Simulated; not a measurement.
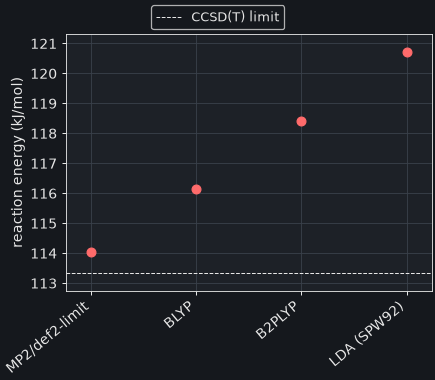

Electronic reaction energy of CH₄BF₂N (CNB(F)F) + H₂ ([H][H]) → CH₅BFN (CNBF) + HF (F) (SMILES in brackets) at several levels (functionals in def2-TZVPP unless a basis is named), isolated molecules at PBE0-D4 triple-zeta geometries, minima by their frequencies, no zero-point or thermal terms. The line is frozen-core CCSD(T) at the basis limit (MP2 extrapolated from triple and quadruple zeta, plus CCSD(T) less MP2 in a smaller set). B2PLYP holds a correlation term that converges slowly with the basis, so part of the distance to the limit is basis error. No dispersion term is added to B2PLYP.

Q: What range do the values span, the line included?

A: From 113.3 kJ/mol (CCSD(T) limit) to 120.7 kJ/mol (LDA (SPW92)).

Q: Give the values.

A:
| level | kJ/mol | less CCSD(T) limit |
| --- | --- | --- |
| MP2/def2-limit | 114.0 | 0.7 |
| BLYP | 116.1 | 2.8 |
| B2PLYP | 118.4 | 5.1 |
| LDA (SPW92) | 120.7 | 7.4 |
| CCSD(T) limit | 113.3 | 0.0 |

Known limits of this run: one conformer of each flexible molecule.
